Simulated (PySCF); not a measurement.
**C₄H₈NSi (doublet): density, localisation and related maps**

| atom | x (Å) | y (Å) | z (Å) |
| --- | --- | --- | --- |
| N | 2.5528 | -0.3412 | 0.4734 |
| C | 1.6941 | 0.4222 | -0.1300 |
| C | 0.3316 | 0.2681 | 0.0835 |
| C | -0.3387 | -0.8019 | 0.8802 |
| Si | -1.8764 | -0.5922 | -0.2473 |
| C | -0.7882 | 0.9479 | -0.6309 |
| H | 3.5221 | -0.1182 | 0.2620 |
| H | 1.9842 | 1.2311 | -0.8182 |
| H | 0.2362 | -1.7243 | 0.9204 |
| H | -0.5148 | -0.4931 | 1.9120 |
| H | -3.1716 | -0.3480 | 0.3838 |
| H | -1.9505 | -1.5401 | -1.3545 |
| H | -0.5538 | 1.2468 | -1.6520 |
| H | -1.1276 | 1.8424 | -0.1045 |

Geometry: GFN2-xTB.

The calculation used PySCF 2.14.0, density-fitted response routines, UKS B3LYP, pcH-1 on C H N Si, non-relativistic, mean-field spin-orbit, GIAO.

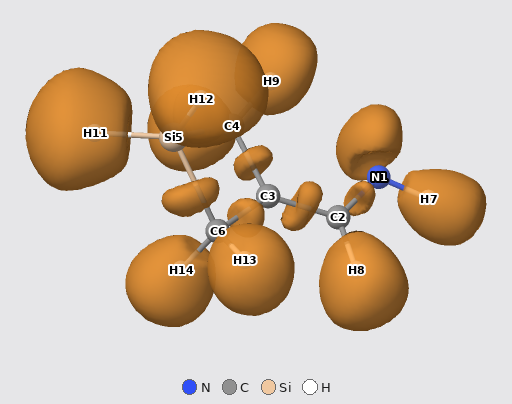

Figure 1. Isosurface of the ELF at 0.85 (orange), seen at an oblique angle. Only the valence region is drawn (cores and ρ < 0.01 e/Å³ removed).

Q: Describe the localisation domains.

A: The surface consists of three regions between bonded C–C atoms (shared pairs), one region between bonded C–N atoms (shared pairs), two regions between bonded C–Si atoms (shared pairs), eight regions around hydrogen nuclei and one lobe on N, pointing away from the bonds (non-bonding electrons). Profiles from the grid: C–N (1.30 Å): the ELF peaks at about 0.90 between the atoms (a covalent bond). C–C (1.39 Å): the ELF peaks at about 0.95 between the atoms: a covalent bond.

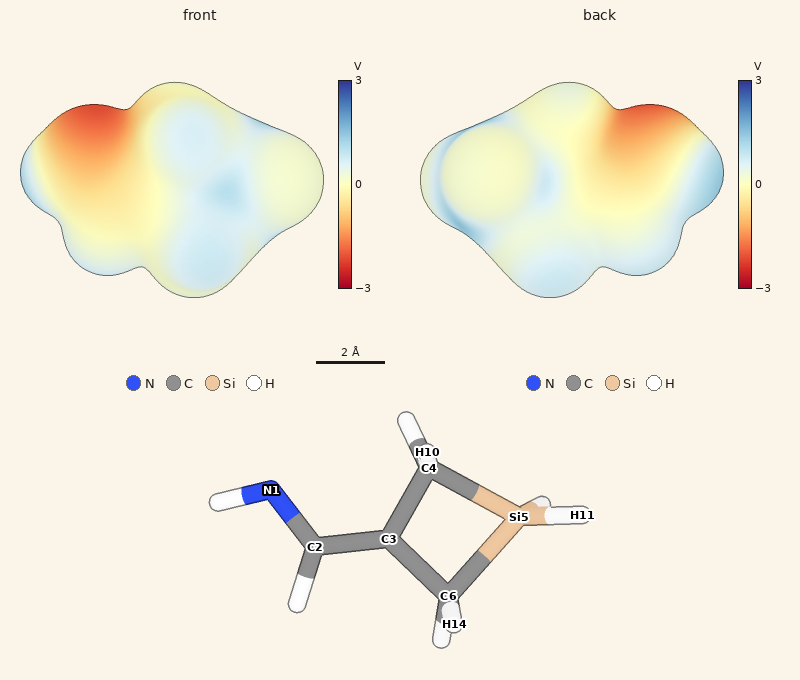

Figure 2. The electrostatic potential painted on the density surface at 0.002 e/bohr³, seen from the front and from behind; red is negative and blue positive. The bare structure is drawn below in the same view.

Q: Which sites attract a positive test charge, and which a negative one?

A: A positive charge is drawn to the negative regions and a negative charge to the positive ones. The most negative region (about −2.0 V) lies over N1, the most positive (about +1.4 V) over Si5 and H7. N1 is a likely acceptor of a hydrogen bond.

Time and hardware: the PySCF run behind this (14 atoms in its input) took 94 s of wall time on one thread of AMD EPYC, with a peak memory of 0.87 GiB. The host was shared with other jobs, which can slow a run.
